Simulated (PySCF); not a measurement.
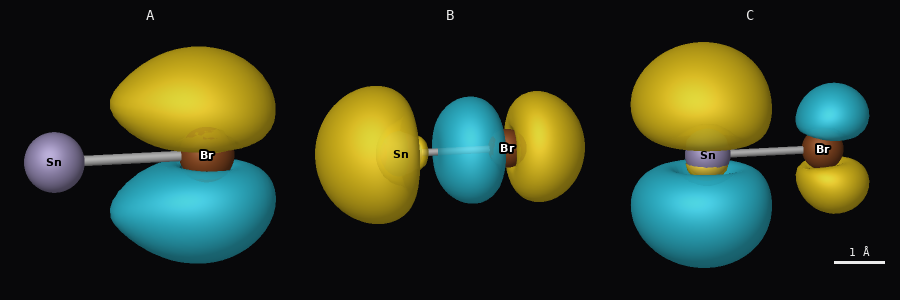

The picture shows: SnBr (charge +1). Three frontier orbitals, each drawn at the value that holds 80 % of its norm (yellow and cyan are the two phases), in no order; of a degenerate pair one member is drawn.

Core potentials replace the inner electrons of Sn.

All numbers below come from PBE0/def2-TZVPPD, non-relativistic Hamiltonian with scalar-relativistic core potentials where named, at a bond length of 2.408 Å (PySCF).

Question: Label each orbital by symmetry, say whether it is occupied, and order them by energy.

Answer: Orbital B: σ, occupied, −14.54 eV; shared between the atoms (Sn 50 %, Br 50 %).
Orbital A: π, occupied, −14.42 eV; mainly on Br (90 %).
Orbital C: π, empty, −8.89 eV; mainly on Sn (90 %).
